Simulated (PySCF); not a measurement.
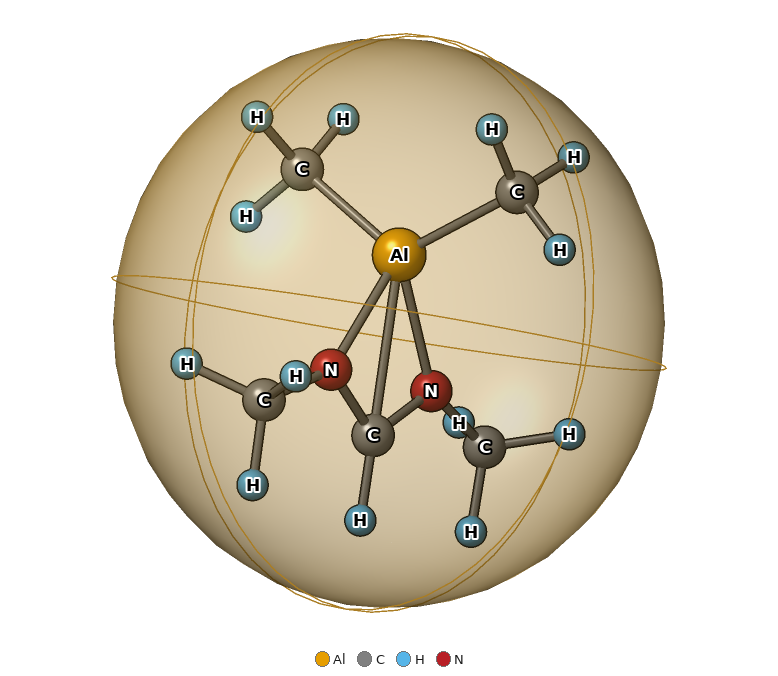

The ellipsoid shows the static dipole polarisability: its half-axes are proportional to the principal values. Computed geometry: PBE0-D3(BJ)/def2-SVP optimisation. No frequency run is at hand to confirm it as a minimum. Level of theory: CAM-B3LYP/def2-SVPD (PySCF 2.14.0).

How large and how anisotropic is the polarisability?

Principal values 90.1, 103.2, 115.1 bohr³; mean 102.8 bohr³ (15.23 Å³); anisotropy 21.7 bohr³, so the longest axis is 1.28 times the shortest.

Run time: the TDDFT CAM-B3LYP/def2-SVPD run behind this (21 atoms in its input) took 76 s of wall time on 2 threads of Intel Xeon Platinum 8259CL, with a peak memory of 1.8 GiB. The host was shared with other jobs, which can slow a run.
